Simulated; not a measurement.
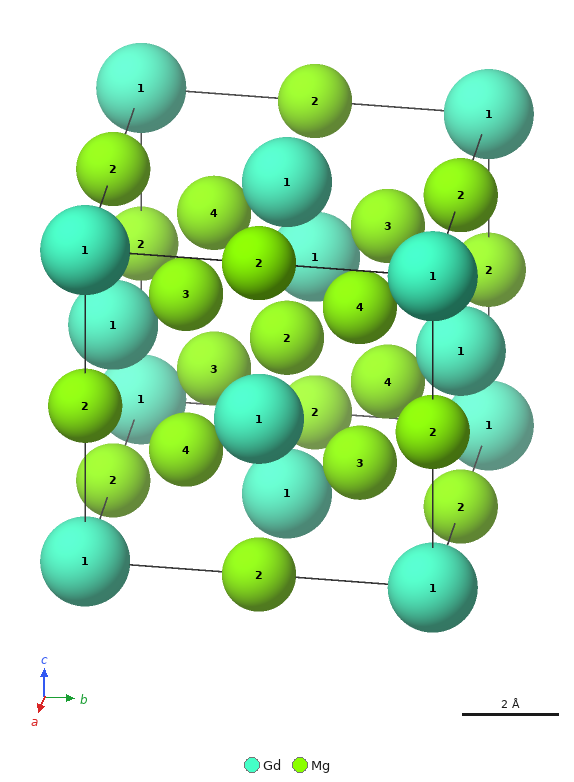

Figure 1. The structure as given in the input (spheres-only view of the cell 4 times as large as that of the calculation, set on its symmetry axes, seen at an oblique angle; atoms are numbered from 1 in the order of the input). An atom can appear more than once, as a periodic image.

Single-point calculation, with input and output: GdMg₃

The run: single-point calculation of GdMg₃ (4 atoms in the cell). Method and program: DFT PBE, scalar-relativistic, plane waves, PAW, spin-polarised.

The structure was built on a prototype by a generator; it need not be a known phase. Figures and captions count atoms from 1; the log counts them from 0 in places.

## Input
```yaml
crystal:
  lattice:
    - [0.0, 3.66714204, 3.66714204]
    - [3.66714204, 0.0, 3.66714204]
    - [3.66714204, 3.66714204, 0.0]
  atoms:
    - { symbol: Gd, position: [0.0, 0.0, 0.0], spin: 7.0 }
    - { symbol: Mg, position: [0.5, 0.5, 0.5] }
    - { symbol: Mg, position: [0.25, 0.25, 0.25] }
    - { symbol: Mg, position: [0.75, 0.75, 0.75] }
basis:
  ecutwfc: 420
kpoints:
  mp_grid: { grid: [4, 4, 4] }
hamiltonian:
  xc: pbe
scf:
  occupations: { method: gaussian, width: 0.1 }
  lower_state_search: "off"
output:
  forces: true
  stress: true
  eigenvalues: true
  populations: true
  hubbard: { sites: [{ species: Gd, l: f }] }
magnetization:
  spin_polarized: true
```

Hardware: 8 threads of Intel Xeon @ 2.50GHz (Skylake/Cascade Lake), 32 GiB of memory available, shared host.

Launched with:
```bash
dft run input.yaml --threads 8 --pin off --max-ram 14336MiB --backend cpu --events-out ev --progress --plain --runs-dir out
```

## What the program printed
```
Gd: projections on atomic orbitals take those of the free atom [Kr 4d10] 4f7 5s2 5p6 5d1 6s2, of charge +0.00 (hamiltonian.pseudopotentials.projection_atoms); the dataset's partial waves leave at most 2.5e-4 of an orbital's norm unspanned inside its sphere
Engine: dft, x86_64-unknown-linux-gnu
Pseudopotentials: kind: paw
Pseudopotential: Gd, paw, valence charge 18, recommended cutoff 420 eV (normal), Gd.paw
Pseudopotential: Mg, paw, valence charge 10, recommended cutoff 420 eV (normal), Mg.paw
Functional definition: PBE
  parameter kappa = 0.804
  parameter beta = 0.06672455060314922
  exchange = pbe_x(kappa = kappa, mu = beta*pi^2/3)
  correlation = pbe_c(beta = beta)
Crystal: 4 atoms, lattice volume = 98.631 Å³
Basis set: ecut = 420 eV, 1917 PW (Γ), exchange–correlation on 72×72×72 points (8 copies of the dense FFT grid, shifted against one another)
Bands: 33, of which v1, the nominal top of the filled ones, is band 24 counted from 1 (23 counted from 0)
Symmetry: 48 space group operations
Space group: Fm-3m (ITA 225), of the structure as read, at distance tolerance 4.6e-5 Å
Magnetic group: BNS 225.116 (UNI 1618), of the structure as read, at distance tolerance 4.6e-5 Å
k-points: 8 of 64
Non-local potential: Gd, projectors of the file, l = 0: 3, l = 1: 2, l = 2: 2, l = 3: 3
Non-local potential: Mg, projectors of the file, l = 0: 3, l = 1: 2, l = 2: 1
PAW form: soft (Blöchl's): semilocal exchange-correlation on the pseudo side does not see the compensation charge
PAW one-centre angular grid: Gd, 590 points (default); XC on 64 Gauss nodes
PAW one-centre angular grid: Mg, 110 points (default); XC on 64 Gauss nodes
Initial density: superposition of atomic densities (chi_scale 0.1, normalization cell)
Starting moments: Σ|m| = 7 μB on 1 of 4 sites
Initial wavefunctions: pseudopotential atomic-orbital guess
Functional: x = pbe(κ = 0.804, μ = 0.2195149727645171), c = pbe(β = 0.06672455060314922)
iter 1 solved again at ethr=1.75e-3 eV; its pass at ethr=3.10e-3 eV (dr2=8.39e-1 eV) is discarded
SCF iter   1: F=—  HF=-15101.366320 eV  |F-HF|=—  |Δ(HF+E_count)|=         —  Δρ=1.64e-1 (↑1.36e-1 ↓1.64e-1)  dr2=8.41e-1  dr2_m=2.03e1  M=7.264 μB ∫|m|=7.464 μB  β_m=1.00  ethr=1.75e-3  ⟨swp⟩=1.0  Hψ=2753  notcnv=0
preconditioner: auto → Kerker (q_TF=auto, 2.420 Å⁻¹)  [metal: Δε(μ)=0.048 eV  Ē_g=3.961 eV  σ=0.100 eV  W_gap=0.27  n_scr=14 (ndim 8)  ℏωp=15.0 eV  f_vac=0.000  D(μ)=4.06/eV (n_scr^D=26)]
spin=Collinear: Kerker preconditioning applied to the charge; magnetization (m = ρ↑ − ρ↓) channel mixes plain (no charge-response kernel on spin).
SCF iter   2: F=—  HF=-15097.947433 eV  |F-HF|=—  |Δ(HF+E_count)|=    3.42e0  Δρ=2.85e-2 (↑7.68e-3 ↓2.85e-2)  dr2=1.44e0  dr2_m=1.50e-1  M=7.026 μB ∫|m|=7.033 μB  β_m=0.30  ethr=1.75e-3  ⟨swp⟩=2.6  Hψ=1101  notcnv=0
SCF iter   3: F=—  HF=-15101.260063 eV  |F-HF|=—  |Δ(HF+E_count)|=    3.31e0  Δρ=3.08e-2 (↑6.09e-3 ↓3.08e-2)  dr2=7.77e-1  dr2_m=2.58e-1  M=7.044 μB ∫|m|=7.306 μB  β_m=1.00  ethr=1.75e-3  ⟨swp⟩=2.7  Hψ=1018  notcnv=0  defer=16
SCF iter   4: F=—  HF=-15102.213561 eV  |F-HF|=—  |Δ(HF+E_count)|=   9.53e-1  Δρ=1.03e-2 (↑7.89e-3 ↓1.03e-2)  dr2=4.06e-1  dr2_m=1.47e-3  M=7.031 μB ∫|m|=7.272 μB  β_m=1.00  ethr=1.62e-3  ⟨swp⟩=2.0  Hψ=653  notcnv=0  defer=18
SCF iter   5: F=—  HF=-15103.088530 eV  |F-HF|=—  |Δ(HF+E_count)|=   8.75e-1  Δρ=5.34e-3 (↑5.34e-3 ↓4.04e-3)  dr2=1.35e-1  dr2_m=4.63e-4  M=7.031 μB ∫|m|=7.235 μB  β_m=0.30  ethr=8.45e-4  ⟨swp⟩=2.1  Hψ=854  notcnv=0  defer=17
SCF iter   6: F=—  HF=-15103.621344 eV  |F-HF|=—  |Δ(HF+E_count)|=   5.33e-1  Δρ=3.40e-2 (↑8.59e-4 ↓3.40e-2)  dr2=1.22e0  dr2_m=2.60e-1  M=7.003 μB ∫|m|=7.010 μB  β_m=0.30  ethr=2.82e-4  ⟨swp⟩=3.1  Hψ=888  notcnv=0  defer=17
SCF iter   7: F=—  HF=-15103.801810 eV  |F-HF|=—  |Δ(HF+E_count)|=   1.80e-1  Δρ=7.69e-3 (↑6.39e-3 ↓7.69e-3)  dr2=2.42e-3  dr2_m=4.46e-2  M=7.031 μB ∫|m|=7.180 μB  β_m=1.00  ethr=2.82e-4  ⟨swp⟩=2.4  Hψ=988  notcnv=0  defer=18
SCF iter   8: F=—  HF=-15103.875228 eV  |F-HF|=—  |Δ(HF+E_count)|=   7.34e-2  Δρ=2.66e-3 (↑6.99e-4 ↓2.66e-3)  dr2=1.20e-2  dr2_m=9.06e-4  M=7.031 μB ∫|m|=7.199 μB  β_m=1.00  ethr=5.04e-6  ⟨swp⟩=2.0  Hψ=824  notcnv=0  defer=18
SCF iter   9: F=—  HF=-15103.938667 eV  |F-HF|=—  |Δ(HF+E_count)|=   6.34e-2  Δρ=1.79e-3 (↑1.28e-3 ↓1.79e-3)  dr2=9.48e-3  dr2_m=6.99e-5  M=7.031 μB ∫|m|=7.207 μB  β_m=0.30  ethr=5.04e-6  ⟨swp⟩=2.0  Hψ=829  notcnv=0  defer=18
Mixer restart at iter 9: flushing history
spin-set hold released at iteration 9 (site moments contracting): the magnetisation degrees of freedom join the quasi-Newton model from the next iteration; the mixer history was flushed
SCF iter  10: F=—  HF=-15103.974211 eV  |F-HF|=—  |Δ(HF+E_count)|=   3.55e-2  Δρ=4.75e-4 (↑4.75e-4 ↓4.07e-4)  dr2=4.67e-5  dr2_m=1.63e-4  M=7.031 μB ∫|m|=7.193 μB  β_m=0.60  ethr=5.04e-6  ⟨swp⟩=2.0  Hψ=828  notcnv=0  defer=18
SCF iter  11: F=—  HF=-15104.026620 eV  |F-HF|=—  |Δ(HF+E_count)|=   5.24e-2  Δρ=5.41e-3 (↑1.95e-3 ↓5.41e-3)  dr2=5.46e-2  dr2_m=2.87e-3  M=7.031 μB ∫|m|=7.235 μB  β_m=0.45  ethr=9.72e-8  ⟨swp⟩=4.1  Hψ=1359  notcnv=0  defer=17
SCF iter  12: F=—  HF=-15104.011557 eV  |F-HF|=—  |Δ(HF+E_count)|=   1.51e-2  Δρ=9.34e-4 (↑1.82e-4 ↓9.34e-4)  dr2=1.42e-3  dr2_m=1.38e-4  M=7.031 μB ∫|m|=7.206 μB  β_m=0.73  ethr=9.72e-8  ⟨swp⟩=3.9  Hψ=1189  notcnv=0  defer=18
SCF iter  13: F=—  HF=-15104.011326 eV  |F-HF|=—  |Δ(HF+E_count)|=   2.30e-4  Δρ=1.18e-4 (↑8.72e-5 ↓1.18e-4)  dr2=5.80e-5  dr2_m=9.30e-7  M=7.031 μB ∫|m|=7.202 μB  β_m=0.76  ethr=9.72e-8  ⟨swp⟩=2.0  Hψ=901  notcnv=0  defer=18
SCF iter  14: F=—  HF=-15104.011332 eV  |F-HF|=—  |Δ(HF+E_count)|=   5.20e-6  Δρ=9.71e-5 (↑2.45e-5 ↓9.71e-5)  dr2=4.33e-6  dr2_m=3.16e-6  M=7.031 μB ∫|m|=7.200 μB  β_m=0.88  ethr=9.72e-8  ⟨swp⟩=1.9  Hψ=727  notcnv=0  defer=18
SCF iter  15: F=—  HF=-15104.011335 eV  |F-HF|=—  |Δ(HF+E_count)|=   3.35e-6  Δρ=2.08e-5 (↑6.90e-6 ↓2.08e-5)  dr2=6.99e-7  dr2_m=4.83e-8  M=7.031 μB ∫|m|=7.200 μB  β_m=0.94  ethr=9.02e-9  ⟨swp⟩=2.0  Hψ=810  notcnv=0  defer=18
SCF iter  16: F=—  HF=-15104.011335 eV  |F-HF|=—  |Δ(HF+E_count)|=   1.36e-7  Δρ=1.13e-5 (↑1.41e-6 ↓1.13e-5)  dr2=1.64e-7  dr2_m=2.51e-8  M=7.031 μB ∫|m|=7.201 μB  β_m=0.97  ethr=1.46e-9  ⟨swp⟩=2.0  Hψ=707  notcnv=0  defer=18
SCF iter  17: F=-15104.011335 eV  HF=-15104.011335 eV  |F-HF|=2.92e-9  |Δ(HF+E_count)|=   2.27e-8  Δρ=7.91e-7 (↑7.91e-7 ↓6.71e-7)  dr2=2.97e-9  dr2_m=1.34e-10  M=7.031 μB ∫|m|=7.201 μB  ethr=2.08e-10  ⟨swp⟩=9.2  Hψ=1992  notcnv=0
SCF 1 converged in 17 iterations: F = -15104.011335 eV  dr2 = 2.97e-9
  greatest PAW one-centre occupation: 1.000 electrons in one spin orbital (limit 2), on the Mg atom at site 3 (counted from 0), in its partial waves of l = 0
```

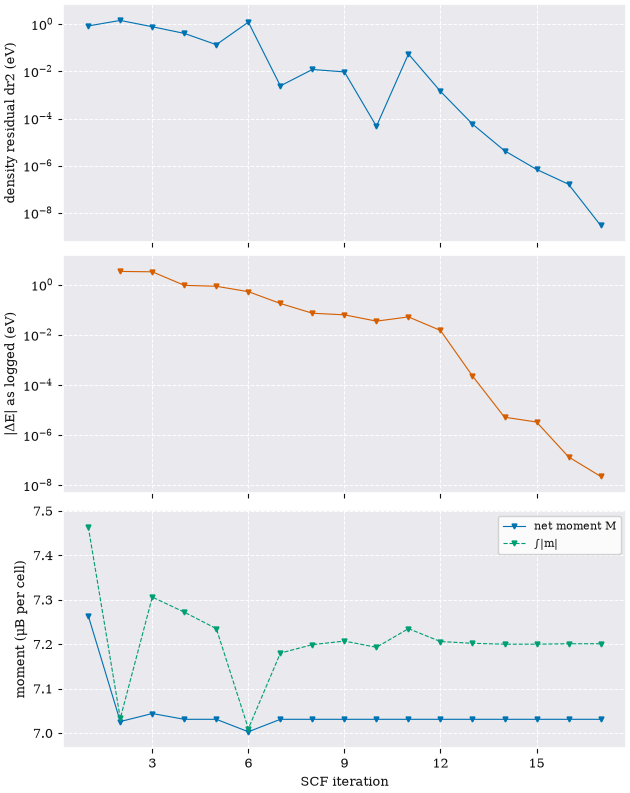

Figure 2. Convergence of the self-consistent field: density residual dr2, size of the energy change and magnetic moment against the SCF iteration. The residual falls unevenly and jumps up by a factor of two or more 3 times on the way down. The net moment goes from 7.3 to 7.0 μB per cell.

```
SCF converged after 17 iterations
Magnetization: 7.0312 μB (27.5156 up, 20.4844 down)
Absolute magnetization: 7.2005 μB (∫|ρ↑−ρ↓|, with the PAW one-centre terms)
Spin contamination: 0.0204 ħ² per cell (⟨S²⟩ above its minimum at these occupations)
Per-site moments (μB) at R_I (Å): [(6.999383007893322, 1.3100332434444297), (-0.028504443462868286, 1.3100332434444297), (-0.00685885768470292, 1.3100332434444297), (-0.00685885768470177, 1.3100332434444297)]
Free energy (F): -15104.011335 eV
Harris-Foulkes:  -15104.011335 eV  (|F-HF|=2.92e-9)
Internal energy: -15104.006662 eV  (E = F + TS)
E sigma→0 (E₀):  -15104.008998 eV
Entropy (-TS):   -0.004673 eV (-1.168 meV/atom)
Fermi energy:    7.677456 eV
--- Per-component energies (eV) ---
  E_band       = -1103.836469
  E_kinetic    = 626.686773
  E_local      = -6989.973384  (includes V_loc(G=0)·N_el)
  E_nonlocal   = 577.592355
  E_hartree    = 2616.074688
  E_xc         = -318.280889
  E_vxc        = -362.625478  (∫ρ·V_xc dr)
  E_paw        = -7326.838404  (= ΣΔE_a)
  E_vpaw       = -187.667095  (= ΣTr[D̂ρ^β])
  E_aug_tail   = -0.000012  (compensation charges beyond the density's cutoff)
  E_ewald      = -4289.267789
  E_smearing   = -0.004673  (= −TS)
  E_closure    = 0.000000  (closes the sum)
  Σ components = -15104.011335   (vs F -15104.011335, Δ=0.00e0)
--- Forces (eV/Å), atoms counted from 1 ---
  atom   1  Gd    -0.00000000     0.00000000    -0.00000000
  atom   2  Mg     0.00000000    -0.00000000     0.00000000
  atom   3  Mg    -0.00000000     0.00000000    -0.00000000
  atom   4  Mg     0.00000000     0.00000000    -0.00000000
  max |Σ_I F_I| component: 3.47e-18 eV/Å
--- Stress (GPa, compression-positive) ---
        0.303263      -0.000000       0.000000
        0.000000       0.303263      -0.000000
       -0.000000       0.000000       0.303263
  P = ⅓ Tr σ = 0.3033 GPa (3.033 kbar)
--- Band table (eV; the first three rows and the last of 16) ---
  k-point 0 ↑: bands = ["-67.6202", "-67.5579", "-67.5576", "-37.4167", "-34.3723", "-34.3723", "-34.3723", "-34.3133", "-34.3133", "-34.3133", "-34.3099", "-34.3099", "-34.3099", "-14.8480", "-14.8480", "-14.8480", "1.7036", "3.0821", "3.1025", "3.1025", "3.1025", "3.1350", "3.1350", "3.1350", "7.1923", "7.1923", "7.1923", "8.6719", "8.6719", "10.1109", "10.1109", "10.1109", "10.5480"]
  k-point 1 ↑: bands = ["-67.6202", "-67.5579", "-67.5577", "-37.4167", "-34.3724", "-34.3724", "-34.3722", "-34.3128", "-34.3128", "-34.3124", "-34.3107", "-34.3103", "-34.3103", "-14.8566", "-14.8492", "-14.8492", "2.2989", "3.0868", "3.1009", "3.1065", "3.1065", "3.1288", "3.1288", "3.1353", "5.9506", "7.2487", "7.2487", "8.3651", "8.3651", "9.1236", "10.9039", "11.0026", "11.0026"]
  k-point 2 ↑: bands = ["-67.6202", "-67.5578", "-67.5578", "-37.4167", "-34.3726", "-34.3726", "-34.3721", "-34.3120", "-34.3120", "-34.3120", "-34.3111", "-34.3109", "-34.3109", "-14.8651", "-14.8505", "-14.8505", "3.0902", "3.1001", "3.1101", "3.1101", "3.1235", "3.1235", "3.1355", "3.7952", "4.0246", "7.0428", "7.0428", "8.8024", "9.3227", "9.3227", "9.6244", "9.7936", "9.7936"]
  k-point 7 ↓: bands = ["-67.6263", "-67.5603", "-67.5603", "-34.3828", "-34.3791", "-34.3791", "-34.3602", "-34.3166", "-34.3142", "-34.3142", "-34.3130", "-34.3130", "-34.2878", "-12.6198", "-12.6198", "-12.6117", "4.8464", "5.2411", "5.2411", "5.9347", "8.1668", "8.1668", "8.2899", "8.3022", "8.3047", "8.3047", "8.3055", "9.1582", "9.1582", "9.5873", "10.2118", "11.0427", "13.0441"]
--- Löwdin populations: 4 sites ---
  site symbol       q [e]    m [muB]
     0     Gd     19.3985     7.1694
     1     Mg      9.0596    -0.0274
     2     Mg      9.1192    -0.0201
     3     Mg      9.1192    -0.0201
  spilling = 0.027156 (of n_electrons = 48.000000)
--- Occupation matrices: 1 shell (Löwdin-built; ε = 2.00e-2, provisional) ---
  Gd0 f_4F: site group Oh (m-3m)
  Gd0 f_4F up     Tr n = 6.9975  λ = 0.999 1.000 1.000 1.000 1.000 1.000 1.000  [7× z3 0.14 (T1u 0.43) T1u(0.43)]
  Gd0 f_4F dn     Tr n = 0.1326  λ = 0.004 0.008 0.008 0.008 0.035 0.035 0.035  [4× z3 0.25 (T1u 0.75) T1u(0.75) | 3× z(x2-y2) 0.33 (T2u 1.00) T2u(1.00)]
  Tr n, λ and their labels are of the run-group-symmetrised matrices; stabiliser: 48 of 96 elements of G0×{1,Θ} (closed), max defect 4.3e-15 at τ = 4.2e-3
```

## File populations.tsv
```
# site	symbol	l	j	q_up	q_dn
# orbitals = lowdin
# n_electrons = 48.000000
# spilling = 0.027156
# projection_atom_Gd: [Kr 4d10] 4f7 5s2 5p6 5d1 6s2
0	Gd	0_5S	-	0.994876	0.996028
0	Gd	0_6S	-	0.561904	0.503483
0	Gd	1_5P	-	2.997347	2.993466
0	Gd	2_5D	-	1.732371	1.488949
0	Gd	3_4F	-	6.997458	0.132611
1	Mg	0_2S	-	0.998623	0.998590
1	Mg	0_3S	-	0.517481	0.544965
1	Mg	1_2P	-	2.999968	2.999963
2	Mg	0_2S	-	0.997315	0.997208
2	Mg	0_3S	-	0.552372	0.572578
2	Mg	1_2P	-	2.999878	2.999861
3	Mg	0_2S	-	0.997315	0.997208
3	Mg	0_3S	-	0.552372	0.572578
3	Mg	1_2P	-	2.999878	2.999861
```

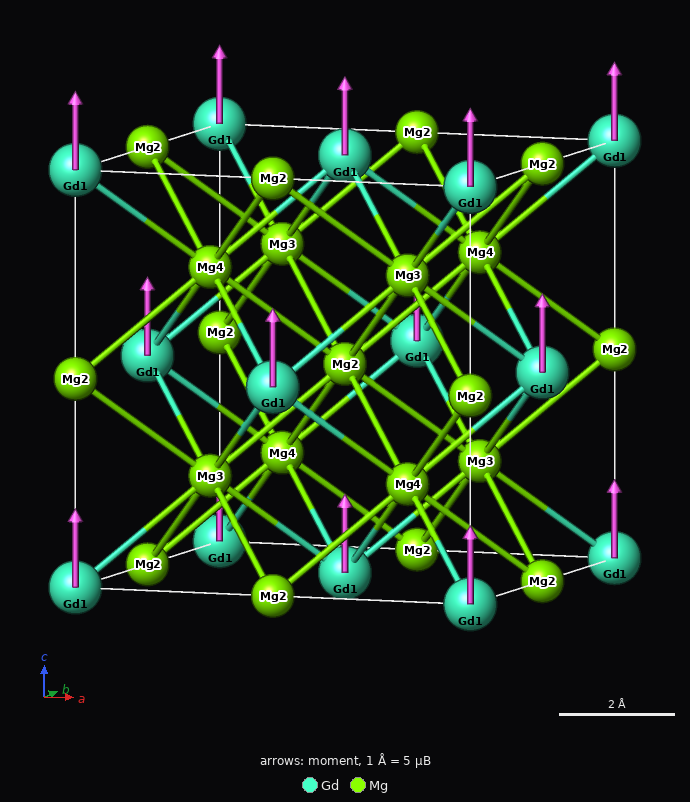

Figure 3. Magnetic moments of the sites as pink arrows (ball-and-stick view of the cell 4 times as large as that of the calculation, set on its symmetry axes, seen slightly off an axis; atoms are numbered from 1 in the order of the input); small moments hardly show. The run is collinear, so the axis drawn is arbitrary. Site moments: Gd1 (7.00 μB). They are counted near the atoms and needn't add up to the moment of the cell.

## Summary

```tsv
quantity	value
outcome	converged
space group (tolerance 0.01 Å)	Fm-3m (225)
electrons treated	48
free energy	−15104.0113 eV
Fermi energy	7.677 eV
gap on the k-point mesh	none (metallic)
net moment of the cell	7.03 μB
integrated absolute moment	7.20 μB
pressure	0.30 GPa
largest force (length of the vector)	under 0.001 eV/Å
wall time	1.3 s (CPU time 6.5 s)
peak memory	0.5 GiB
```

The electronic state found may not be the lowest one.
